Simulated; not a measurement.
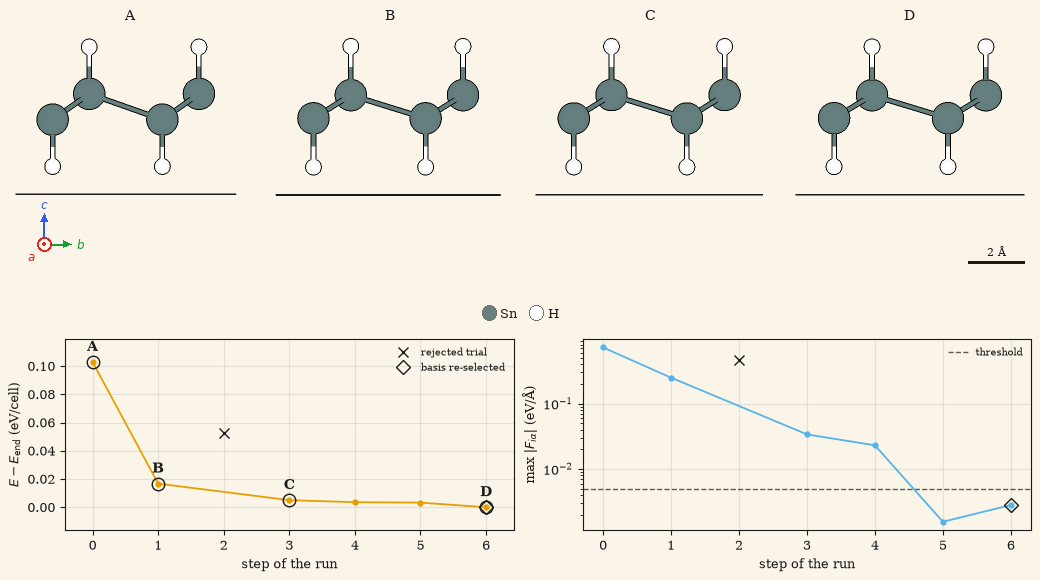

Frames of a relaxation of a slab of composition SnH, marked on the history of the run. The picture is a ball-and-stick view of the 2 × 2 repeat of the cell, outlined in the plane, without the vacuum, seen along the a axis.

Computed with DFT, PBE, plane waves, PAW.

Input
```yaml
crystal:
  lattice:
    - [4.53974, 0.0, 0.0]
    - [-2.26987, 3.9315301666, 0.0]
    - [0.0, 0.0, 20.0]
  atoms:
    - { symbol: Sn, position: [0.3333333333, 0.6666666667, 0.5231666667] }
    - { symbol: Sn, position: [0.6666666667, 0.3333333333, 0.4768333333] }
    - { symbol: H, position: [0.3333333333, 0.6666666667, 0.6070866667] }
    - { symbol: H, position: [0.6666666667, 0.3333333333, 0.3929133333] }
  periodic: [true, true, false]
kpoints:
  mp_grid: { grid: [6, 6, 1] }
hamiltonian:
  xc: pbe
scf:
  occupations: { method: fermi_dirac, width: 0.02 }
relax:
  f_tol: 0.005
  cell: {}
output:
  write_density: true
  write_potential: true
  elf: true
  volumetric_format: npy
```

Launched with:
```bash
dft run input.yaml --threads 4 --pin off --max-ram 5529MiB --backend cpu --events-out ev --progress --plain --runs-dir out
```

**Describe the path.**

The largest moves relative to the cell and the layer's centre, 0.052 Å, are those of Sn1 and Sn2. Sn1 goes along the normal (−c). Largest moves by element: Sn 0.052 Å, H 0.007 Å. In the plane the drawn cell goes a 9.079 → 9.427 Å (+3.8 %), b 9.079 → 9.427 Å (+3.8 %). Near-neighbour distances that change, for instance: Sn1–Sn2 2.780 → 2.843 Å, Sn1–H3 1.678 → 1.737 Å. Among the angles between lasting bonds that change: Sn1–Sn2–H4 109.5° → 106.8°, Sn1–Sn2–Sn1 109.5° → 112.0°. The energy falls by 0.103 eV per cell of the calculation in 4 accepted moves (6 points after the start). Largest force component: 0.72 eV/Å at the start, 0.0028 eV/Å at the end. The line search rejected the trial step at point 2 of the run, counted from 0. The SCF was repeated once at an unchanged geometry on a basis and grid sized afresh for the cell, which shifted the energy by 3.3 meV per cell of the calculation at most. The program noted that it reset the height of the cell. Energy changes below include the shifts from bases selected anew. From step 0 to 1: Sn atoms move most (0.05 Å), energy −86.2 meV per cell of the calculation. From step 1 to 3: energy −11.7 meV per cell of the calculation. From step 3 to 6: energy −5.0 meV per cell of the calculation.

| step | E − E(0), meV/atom | largest force component, eV/Å | note |
| --- | --- | --- | --- |
| 0 | 0.00 | 0.7228 |  |
| 1 | -21.55 | 0.2497 |  |
| 2 | -12.55 | 0.4646 | rejected |
| 3 | -24.48 | 0.0339 |  |
| 4 | -24.84 | 0.0231 |  |
| 5 | -24.91 | 0.0016 |  |
| 6 | -25.73 | 0.0028 | same geometry, new basis |

Timing: the PBE relaxation behind this (4 atoms in its input) took 12 s on 4 threads of Arm Neoverse V2, with a peak memory of 0.83 GiB. The host was shared, so the time is rough. The program was a development build.
